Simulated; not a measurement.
# Al3B2N: from a guess to a relaxed structure, part 3 of 3

Where does this trial cell of Al3B2N go when cell and atoms are let free?

DFT PBE, scalar-relativistic, plane waves, PAW.

## (6) Relaxation on the finer mesh

The end of the coarse run is made exact in the group found at a tolerance of 0.06 Å and reduced to its primitive cell.

input.yaml reads:

```yaml
crystal:
  lattice:
    - [2.9132113392, 0.0, 0.0]
    - [0.0, 2.9132113392, 0.0]
    - [0.0, 0.0, 10.6948233887]
  atoms:
    - { symbol: Al, position: [0.0, 0.0, 0.7500025465] }
    - { symbol: Al, position: [0.0, 0.0, 0.2499974535] }
    - { symbol: Al, position: [0.0, 0.0, 0.0] }
    - { symbol: B, position: [0.0, 0.5, 0.5] }
    - { symbol: B, position: [0.5, 0.0, 0.5] }
    - { symbol: "N", position: [0.0, 0.0, 0.5] }
basis:
  ecutwfc: 420
kpoints:
  mp_grid: { grid: [12, 12, 4] }
hamiltonian:
  xc: pbe
scf:
  occupations: { method: gaussian, width: 0.1 }
output:
  forces: true
  stress: true
  eigenvalues: true
  write_density: true
  write_potential: true
  elf: true
  volumetric_format: npy
relax:
  adjacent_minimum: "off"
  f_tol: 0.01
  max_steps: 80
  cell: { stress_tol: 0.05 }
```

Launch:

```sh
$ dft run input.yaml --threads 1 --pin off --max-ram 2560MiB --backend cpu --events-out ev --progress --plain --runs-dir out
```

Log:

```text
Warning: RAYON_NUM_THREADS=1 ignored (pool sized by the plan → 1); use --threads N
Engine: dft, aarch64-unknown-linux-gnu
Pseudopotentials: kind: paw
Pseudopotential: Al, paw, valence charge 3, recommended cutoff 420 eV (normal), Al.paw
Pseudopotential: B, paw, valence charge 3, recommended cutoff 420 eV (normal), B.paw
Pseudopotential: N, paw, valence charge 5, recommended cutoff 420 eV (normal), N.paw
Functional definition: PBE
  parameter kappa = 0.804
  parameter beta = 0.06672455060314922
  exchange = pbe_x(kappa = kappa, mu = beta*pi^2/3)
  correlation = pbe_c(beta = beta)
Crystal: 6 atoms, lattice volume = 90.765 Å³
Basis set: ecut = 420 eV, 1767 PW (Γ), exchange–correlation on 40×40×144 points (8 copies of the dense FFT grid, shifted against one another)
Bands: 16, of which v1, the nominal top of the filled ones, is band 10 counted from 1 (9 counted from 0)
Symmetry: 16 space group operations
Space group: P4/mmm (ITA 123), of the structure as read, at distance tolerance 4.5e-5 Å
k-points: 84 of 576
Non-local potential: Al, projectors of the file, l = 0: 2, l = 1: 2, l = 2: 1
Non-local potential: B, projectors of the file, l = 0: 2, l = 1: 2, l = 2: 1
Non-local potential: N, projectors of the file, l = 0: 2, l = 1: 2, l = 2: 1
PAW form: soft (Blöchl's): semilocal exchange-correlation on the pseudo side does not see the compensation charge
PAW one-centre angular grid: Al, 110 points (default); XC on 64 Gauss nodes
PAW one-centre angular grid: B, 110 points (default); XC on 64 Gauss nodes
PAW one-centre angular grid: N, 110 points (default); XC on 64 Gauss nodes
Initial density: superposition of atomic densities (neutral atoms: chi_scale 0, normalization atom), corrected by the library's trained network
Initial wavefunctions: pseudopotential atomic-orbital guess
Functional: x = pbe(κ = 0.804, μ = 0.2195149727645171), c = pbe(β = 0.06672455060314922)
SCF iter   1: F=—  HF=-2301.608522 eV  |F-HF|=—  |Δ(HF+E_count)|=         —  Δρ=1.12e-2  dr2=9.58e-1  ethr=1.77e-3  ⟨swp⟩=6.7  Hψ=8649  notcnv=0
preconditioner: auto → none  [metal: Δε(μ)=0.015 eV  Ē_g=8.123 eV  σ=0.100 eV  W_gap=0.08  n_scr=6 (ndim 8)  ℏωp=16.5 eV  f_vac=0.000  D(μ)=2.23/eV (n_scr^D=6)  sad-step TF]
SCF iter   2: F=—  HF=-2301.595350 eV  |F-HF|=—  |Δ(HF+E_count)|=   1.32e-2  Δρ=9.24e-3  dr2=8.02e-1  ethr=1.77e-3  ⟨swp⟩=1.0  Hψ=2020  notcnv=0  defer=1
SCF iter   3: F=—  HF=-2301.536759 eV  |F-HF|=—  |Δ(HF+E_count)|=   5.86e-2  Δρ=4.92e-3  dr2=8.25e-2  ethr=1.77e-3  ⟨swp⟩=2.2  Hψ=1811  notcnv=0  defer=4
SCF iter   4: F=—  HF=-2301.531982 eV  |F-HF|=—  |Δ(HF+E_count)|=   4.78e-3  Δρ=1.81e-3  dr2=4.50e-2  ethr=4.13e-4  ⟨swp⟩=1.1  Hψ=2018  notcnv=0  defer=71
SCF iter   5: F=—  HF=-2301.528924 eV  |F-HF|=—  |Δ(HF+E_count)|=   3.06e-3  Δρ=6.30e-4  dr2=6.13e-3  ethr=2.25e-4  ⟨swp⟩=1.1  Hψ=1267  notcnv=0  defer=71
SCF iter   6: F=—  HF=-2301.528545 eV  |F-HF|=—  |Δ(HF+E_count)|=   3.79e-4  Δρ=2.39e-4  dr2=4.62e-4  ethr=3.06e-5  ⟨swp⟩=1.3  Hψ=1290  notcnv=0  defer=71
SCF iter   7: F=—  HF=-2301.528499 eV  |F-HF|=—  |Δ(HF+E_count)|=   4.55e-5  Δρ=4.40e-5  dr2=1.49e-5  ethr=2.31e-6  ⟨swp⟩=1.8  Hψ=1405  notcnv=0  defer=71
SCF iter   8: F=—  HF=-2301.528598 eV  |F-HF|=—  |Δ(HF+E_count)|=   9.88e-5  Δρ=1.75e-5  dr2=2.24e-7  ethr=7.45e-8  ⟨swp⟩=2.0  Hψ=1599  notcnv=0  defer=71
SCF iter   9: F=-2301.528598 eV  HF=-2301.528598 eV  |F-HF|=1.14e-8  |Δ(HF+E_count)|=   3.72e-8  Δρ=4.21e-6  dr2=1.44e-8  ethr=5.00e-10  ⟨swp⟩=14.0  Hψ=10732  notcnv=0
SCF 1 converged in 9 iterations: F = -2301.528598 eV  dr2 = 1.44e-8
relax step   1: F+E_penalty+E_count = -2301.52859810 eV  Δ(F+E_penalty+E_count) = +0.000e0 eV  max|allowed force component| = 9.411e-2 eV/Å  Δτ_max = 0.0000 Å  P = +0.274 GPa  Ω = 90.765 Å³  (9 SCF iters, dr2 threshold 1.00e-7 eV, accepted)
Crystal: 6 atoms, lattice volume = 92.187 Å³
Basis set: ecut = 420 eV, 1785 PW (Γ), exchange–correlation on 40×40×144 points (8 copies of the dense FFT grid, shifted against one another)
Initial density: handed on by an earlier stage of this run
Initial wavefunctions: those handed on with the density
iter 1 solved again at ethr=8.27e-5 eV; its pass at ethr=3.10e-3 eV (dr2=1.65e-2 eV) is discarded
SCF iter   1: F=—  HF=-2301.548144 eV  |F-HF|=—  |Δ(HF+E_count)|=         —  Δρ=1.68e-3  dr2=1.46e-2  ethr=8.27e-5  ⟨swp⟩=1.1  Hψ=8883  notcnv=0
preconditioner: auto → none  [metal: Δε(μ)=0.006 eV  Ē_g=8.099 eV  σ=0.100 eV  W_gap=0.04  n_scr=6 (ndim 8)  ℏωp=16.4 eV  f_vac=0.000  D(μ)=2.71/eV (n_scr^D=18)]
SCF iter   2: F=—  HF=-2301.547391 eV  |F-HF|=—  |Δ(HF+E_count)|=   7.53e-4  Δρ=7.28e-4  dr2=2.37e-3  ethr=7.28e-5  ⟨swp⟩=1.3  Hψ=1374  notcnv=0
SCF iter   3: F=—  HF=-2301.547192 eV  |F-HF|=—  |Δ(HF+E_count)|=   1.99e-4  Δρ=3.91e-4  dr2=8.65e-4  ethr=1.18e-5  ⟨swp⟩=1.9  Hψ=1539  notcnv=0
SCF iter   4: F=—  HF=-2301.547160 eV  |F-HF|=—  |Δ(HF+E_count)|=   3.19e-5  Δρ=1.88e-4  dr2=1.31e-4  ethr=4.33e-6  ⟨swp⟩=1.1  Hψ=1351  notcnv=0
SCF iter   5: F=—  HF=-2301.547219 eV  |F-HF|=—  |Δ(HF+E_count)|=   5.92e-5  Δρ=4.91e-5  dr2=7.43e-6  ethr=6.56e-7  ⟨swp⟩=1.3  Hψ=1379  notcnv=0
SCF iter   6: F=-2301.547218 eV  HF=-2301.547218 eV  |F-HF|=6.64e-8  |Δ(HF+E_count)|=   4.26e-7  Δρ=8.08e-6  dr2=1.21e-7  ethr=3.00e-9  ⟨swp⟩=9.4  Hψ=10403  notcnv=0
SCF 2 converged in 6 iterations: F = -2301.547218 eV  dr2 = 1.21e-7
relax step   2: F+E_penalty+E_count = -2301.54721832 eV  Δ(F+E_penalty+E_count) = -1.862e-2 eV  max|allowed force component| = 6.610e-2 eV/Å  Δτ_max = 0.0414 Å  P = -0.284 GPa  Ω = 92.187 Å³  energy of the carried Pulay correction = -1.493e-3 eV  (6 SCF iters, dr2 threshold 6.00e-7 eV, accepted)
Crystal: 6 atoms, lattice volume = 93.512 Å³
Basis set: ecut = 420 eV, 1817 PW (Γ), exchange–correlation on 40×40×144 points (8 copies of the dense FFT grid, shifted against one another)
iter 1 solved again at ethr=5.52e-4 eV; its pass at ethr=3.10e-3 eV (dr2=1.10e-1 eV) is discarded
SCF iter   1: F=—  HF=-2301.563633 eV  |F-HF|=—  |Δ(HF+E_count)|=         —  Δρ=2.97e-3  dr2=1.00e-1  ethr=5.52e-4  ⟨swp⟩=1.0  Hψ=9337  notcnv=0
preconditioner: auto → none  [metal: Δε(μ)=0.013 eV  Ē_g=8.099 eV  σ=0.100 eV  W_gap=0.07  n_scr=6 (ndim 8)  ℏωp=16.3 eV  f_vac=0.000  D(μ)=2.62/eV (n_scr^D=20)]
SCF iter   2: F=—  HF=-2301.560429 eV  |F-HF|=—  |Δ(HF+E_count)|=   3.20e-3  Δρ=1.83e-3  dr2=3.71e-2  ethr=5.02e-4  ⟨swp⟩=1.6  Hψ=1482  notcnv=0
SCF iter   3: F=—  HF=-2301.557162 eV  |F-HF|=—  |Δ(HF+E_count)|=   3.27e-3  Δρ=7.74e-4  dr2=1.32e-3  ethr=1.85e-4  ⟨swp⟩=1.4  Hψ=1533  notcnv=0
SCF iter   4: F=—  HF=-2301.557140 eV  |F-HF|=—  |Δ(HF+E_count)|=   2.19e-5  Δρ=2.43e-4  dr2=4.72e-5  ethr=6.61e-6  ⟨swp⟩=1.7  Hψ=1716  notcnv=0
SCF iter   5: F=—  HF=-2301.557195 eV  |F-HF|=—  |Δ(HF+E_count)|=   5.54e-5  Δρ=5.01e-5  dr2=2.50e-6  ethr=2.36e-7  ⟨swp⟩=2.3  Hψ=1993  notcnv=0
SCF iter   6: F=-2301.557195 eV  HF=-2301.557195 eV  |F-HF|=3.93e-8  |Δ(HF+E_count)|=   9.66e-8  Δρ=1.03e-5  dr2=1.09e-7  ethr=3.00e-9  ⟨swp⟩=11.8  Hψ=10579  notcnv=0
SCF 3 converged in 6 iterations: F = -2301.557195 eV  dr2 = 1.09e-7
relax step   3: F+E_penalty+E_count = -2301.55719543 eV  Δ(F+E_penalty+E_count) = -9.977e-3 eV  max|allowed force component| = 2.379e-2 eV/Å  Δτ_max = 0.0749 Å  P = -0.017 GPa  Ω = 93.512 Å³  energy of the carried Pulay correction = -2.865e-3 eV  (6 SCF iters, dr2 threshold 6.00e-7 eV, accepted)
[... 10 lines left out ...]
relax step   4: F+E_penalty+E_count = -2301.55800484 eV  Δ(F+E_penalty+E_count) = -8.094e-4 eV  max|allowed force component| = 5.337e-4 eV/Å  Δτ_max = 0.0152 Å  P = +0.020 GPa  Ω = 93.204 Å³  energy of the carried Pulay correction = -2.548e-3 eV  (6 SCF iters, dr2 threshold 3.54e-8 eV, accepted)
[... 12 lines left out ...]
relax step   5: F+E_penalty+E_count = -2301.56291650 eV  Δ(F+E_penalty+E_count) = -4.912e-3 eV  max|allowed force component| = 2.202e-4 eV/Å  Δτ_max = 0.0000 Å  P = +0.087 GPa  Ω = 93.204 Å³  stress off target by 2.03e-1 GPa  SCF on the basis re-selected at this cell (its energy is not comparable with the rows above)  (7 SCF iters)
[... 12 lines left out ...]
relax step   6: F+E_penalty+E_count = -2301.56278900 eV  Δ(F+E_penalty+E_count) = +1.275e-4 eV  max|allowed force component| = 9.095e-4 eV/Å  Δτ_max = 0.0054 Å  P = +0.008 GPa  Ω = 93.450 Å³  energy of the carried Pulay correction = -3.053e-4 eV  (6 SCF iters, dr2 threshold 1.03e-7 eV, accepted)
iter 1 solved again at ethr=2.83e-7 eV; its pass at ethr=3.10e-3 eV (dr2=5.67e-5 eV) is discarded
SCF iter   1: F=—  HF=-2301.562893 eV  |F-HF|=—  |Δ(HF+E_count)|=         —  Δρ=1.08e-5  dr2=3.94e-8  ethr=2.83e-7  ⟨swp⟩=3.0  Hψ=11923  notcnv=0
eigensolver tolerance schedule: the retry pair's looser diagonalisation over-reported the residual by 1438.02 of it (diagonalisation noise at 0.15 of the residual, at the tolerance the schedule requests for it); recorded, not acted on — ethr = c·dr2/N_el stays at c = 1.0e-1
SCF iter   2: F=—  HF=-2301.563066 eV  |F-HF|=—  |Δ(HF+E_count)|=   1.74e-4  Δρ=5.58e-6  dr2=5.97e-8  ethr=1.97e-10  ⟨swp⟩=3.1  Hψ=2611  notcnv=0
SCF iter   3: F=—  HF=-2301.563066 eV  |F-HF|=—  |Δ(HF+E_count)|=   9.29e-9  Δρ=3.73e-6  dr2=3.26e-9  ethr=1.97e-10  ⟨swp⟩=1.4  Hψ=1394  notcnv=0
SCF iter   4: F=—  HF=-2301.563066 eV  |F-HF|=—  |Δ(HF+E_count)|=   1.08e-8  Δρ=1.50e-6  dr2=1.92e-9  ethr=1.63e-11  ⟨swp⟩=2.1  Hψ=1964  notcnv=0
SCF iter   5: F=—  HF=-2301.563066 eV  |F-HF|=—  |Δ(HF+E_count)|=   2.13e-9  Δρ=1.91e-7  dr2=8.07e-11  ethr=9.61e-12  ⟨swp⟩=2.2  Hψ=2049  notcnv=0
SCF iter   6: F=-2301.563066 eV  HF=-2301.563066 eV  |F-HF|=1.36e-11  |Δ(HF+E_count)|=  1.14e-11  Δρ=7.75e-8  dr2=1.72e-11  ethr=1.00e-12  ⟨swp⟩=7.0  Hψ=6510  notcnv=0
SCF 7 converged in 6 iterations: F = -2301.563066 eV  dr2 = 1.72e-11
relax step   7: F+E_penalty+E_count = -2301.56306632 eV  Δ(F+E_penalty+E_count) = -2.773e-4 eV  max|allowed force component| = 9.627e-4 eV/Å  Δτ_max = 0.0000 Å  P = +0.010 GPa  Ω = 93.450 Å³  stress off target by 2.65e-2 GPa  SCF on the basis re-selected at this cell (its energy is not comparable with the rows above)  (6 SCF iters)
basis re-selected at this cell: Δ(F+E_penalty+E_count) = -2.773e-4 eV, ΔP = +0.001 GPa vs the last step (what re-selecting the basis moved, of the pressure what is left beyond the Pulay correction that the steps carried, after the strain that the cell walked since its last selection, with what the two solves' SCF thresholds leave and, on support functions, any second-order correction that the steps lacked; it is no measure of the basis error at this ecutwfc). This SCF's stress stands 2.65e-2 GPa from its target on what of the cell is left free (relax.cell.stress_tol is 5.00e-2 GPa) and its largest allowed force component is 9.63e-4 eV/Å (relax.f_tol is 1.00e-2 eV/Å): within both
SCF converged after 6 iterations
Free energy (F): -2301.563066 eV
Harris-Foulkes:  -2301.563066 eV  (|F-HF|=1.36e-11)
Internal energy: -2301.550755 eV  (E = F + TS)
E sigma→0 (E₀):  -2301.556911 eV
Entropy (-TS):   -0.012311 eV (-2.052 meV/atom)
Fermi energy:    5.968792 eV
--- Per-component energies (eV) ---
  E_band       = -29.582150
  E_kinetic    = 292.335354
  E_local      = -1196.396870  (includes V_loc(G=0)·N_el)
  E_nonlocal   = 99.586947
  E_hartree    = 520.845284
  E_xc         = -236.919962
  E_vxc        = -230.856688  (∫ρ·V_xc dr)
  E_paw        = -1686.663599  (= ΣΔE_a)
  E_vpaw       = -35.941691  (= ΣTr[D̂ρ^β])
  E_aug_tail   = 0.000094  (compensation charges beyond the density's cutoff)
  E_ewald      = -94.338004
  E_smearing   = -0.012311  (= −TS)
  E_closure    = 0.000000  (closes the sum)
  Σ components = -2301.563066   (vs F -2301.563066, Δ=0.00e0)
--- Forces (eV/Å), atoms counted from 1 ---
  atom   1  Al     0.00000000     0.00000000    -0.00096272
  atom   2  Al     0.00000000     0.00000000     0.00096272
  atom   3  Al     0.00000000    -0.00000000     0.00000000
  atom   4  B      0.00000000    -0.00000000     0.00000000
  atom   5  B      0.00000000    -0.00000000     0.00000000
  atom   6  N      0.00000000    -0.00000000     0.00000000
  max |Σ_I F_I| component: 3.26e-30 eV/Å
--- Stress (GPa, compression-positive) ---
        0.001438       0.000000       0.000000
        0.000000       0.001438       0.000000
        0.000000       0.000000       0.026484
  P = ⅓ Tr σ = 0.0098 GPa (0.098 kbar)
--- Band table (eV; the first three rows and the last of 84) ---
  k-point 0: bands = ["-16.3239", "-6.2324", "-6.2324", "-4.2438", "-2.6686", "-1.0546", "0.1478", "3.4892", "4.0997", "7.0286", "7.9812", "9.6379", "10.4548", "11.1872", "11.1872", "12.7663"]
  k-point 1: bands = ["-16.3238", "-6.2324", "-6.2324", "-4.2531", "-2.5776", "-1.3346", "0.5151", "2.9667", "4.4330", "7.0971", "7.9812", "9.8610", "10.4540", "11.1873", "11.1873", "11.7377"]
  k-point 2: bands = ["-16.3239", "-6.2324", "-6.2324", "-4.2621", "-2.4589", "-1.5835", "0.8885", "2.5306", "4.6126", "7.1665", "7.9813", "10.4176", "10.4530", "10.7697", "11.1874", "11.1874"]
  k-point 83: bands = ["-15.4487", "-6.7496", "-6.7496", "-1.4274", "-0.1831", "4.7677", "4.7677", "4.8657", "5.9017", "5.9017", "6.0324", "6.3372", "6.3372", "8.4061", "8.5711", "8.5711"]
--- Relaxed structure (5 steps of the walk, 5 accepted, 2 SCFs on fresh bases) ---
  F+E_penalty+E_count = -2301.56306632 eV   max|allowed force component| = 9.627e-4 eV/Å   (the final SCF, on the basis selected at the relaxed cell)
  cell:  # Å, volume = 93.4499 Å³
    - [2.8951210128590033, 1.0923990912251148e-34, 0.0]
    - [1.0923990912251148e-34, 2.8951210128590033, 0.0]
    - [0.0, 0.0, 11.149246236708457]
  atoms:
    - { symbol: Al, position: [1.8378292245750726e-35, 6.369993565271914e-36, 0.7599557496566608] }
    - { symbol: Al, position: [1.812004926337484e-35, -2.9267538002600686e-36, 0.24004425034333915] }
    - { symbol: Al, position: [1.2180460668729403e-35, 1.7216198825059225e-37, 0.0] }
    - { symbol: B, position: [-1.8292211251625425e-35, 0.49999999999999994, 0.49999999999999994] }
    - { symbol: B, position: [0.49999999999999994, 1.7216198825059394e-37, 0.49999999999999994] }
    - { symbol: N, position: [-2.0358155110632534e-35, 1.7216198825059225e-37, 0.49999999999999994] }
```

Run time: 46 s. Hardware: 1 thread of Arm Neoverse V2, shared host; peak memory 0.41 GiB.

The steps of the relaxation:

| step | E - E(step 1) (eV/cell) | largest force component (eV/Å) | pressure (GPa) | volume (Å³) |
| --- | --- | --- | --- | --- |
| 1 | 0.0000 | 0.0941 | 0.27 | 90.76 |
| 2 | -0.0186 | 0.0661 | -0.28 | 92.19 |
| 3 | -0.0286 | 0.0238 | -0.02 | 93.51 |
| 4 | -0.0294 | 0.0005 | 0.02 | 93.20 |
| 5 | -0.0343 | 0.0002 | 0.09 | 93.20 |
| 6 | -0.0342 | 0.0009 | 0.01 | 93.45 |
| 7 | -0.0345 | 0.0010 | 0.01 | 93.45 |

Step 1 is the start. Steps 5, 7 each repeat the geometry before them on a plane-wave basis chosen anew, so the energy can jump there without any move.

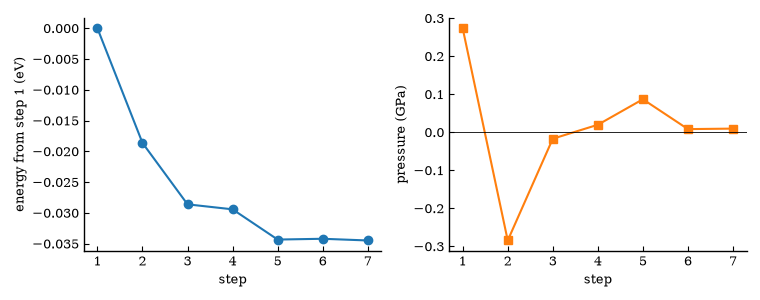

Energy and pressure along the relaxation.

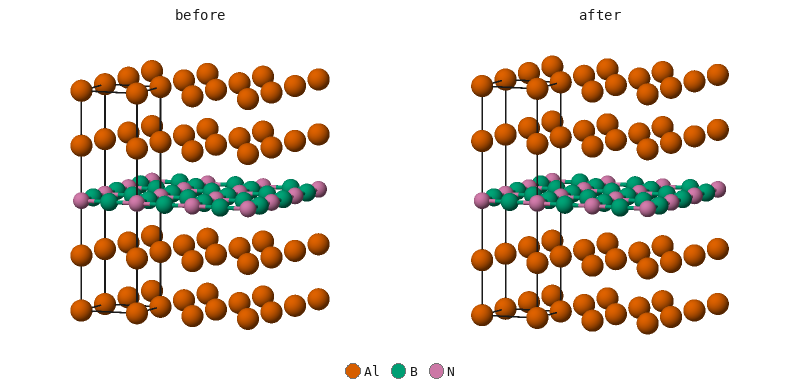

Before and after, at one scale.

|  | before | after | change |
| --- | --- | --- | --- |
| a (Å) | 2.913 | 2.895 | -0.6 % |
| b (Å) | 2.913 | 2.895 | -0.6 % |
| c (Å) | 10.695 | 11.149 | +4.2 % |
| volume (Å³/atom) | 15.13 | 15.57 | +3.0 % |
| shortest distance (Å) | 1.457 | 1.448 | -0.6 % |
| space group (0.01 Å) | P4/mmm | P4/mmm | same |

Forces and stress were held to the start's 16 operations: a distortion of lower symmetry was not tested.

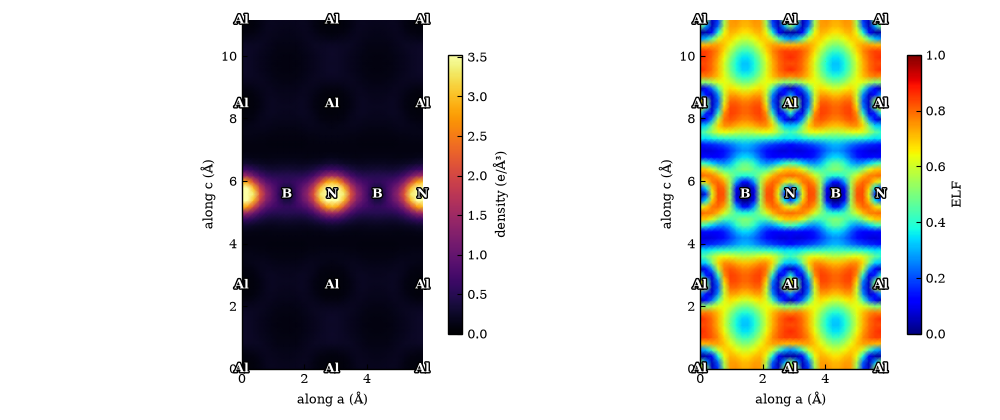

Density (left) and ELF (right) in a lattice plane of the grid's cell (edges 2.90 and 11.15 Å, at 0.000 of the third edge), which holds Al and B and N. Only atoms in the plane are labelled. Both are smooth fields of the valence electrons: close to the nuclei they are not physical.

Outside the cores ELF peaks at 0.87 on the Al–Al line, 1.2 Å from Al; 0.83 in the shell around N, 0.6 Å from N; 0.64 between the atoms, 1.4 Å from B.

## (7) Results

What follows sums up all 3 parts. Changes of volume or cell count from the first structure of part 1.

| quantity | value |
| --- | --- |
| symmetry at the end (tolerance 0.05 Å) | space group P4/mmm (No. 123) |
| conventional cell | a = 2.895 Å, b = 2.895 Å, c = 11.149 Å, α = 90.00°, β = 90.00°, γ = 90.00° |
| volume | 15.57 Å³/atom |
| energy over the elements (uncorrected; H, N, O, F and Cl as molecules) | +1.13 eV/atom |
| gap on the mesh | none (metal) |

What this shows: The space group P4/mmm (No. 123) is kept, and the volume per atom grows by 6.8 % from the first guess. With a positive formation energy it can't be a ground state. No finished test with a distortion of lower symmetry is shown, so the end may be a saddle point. A spin-polarised run here lost its starting moments, which speaks against magnetism, though one start doesn't rule it out. Other magnetic orders were not searched.
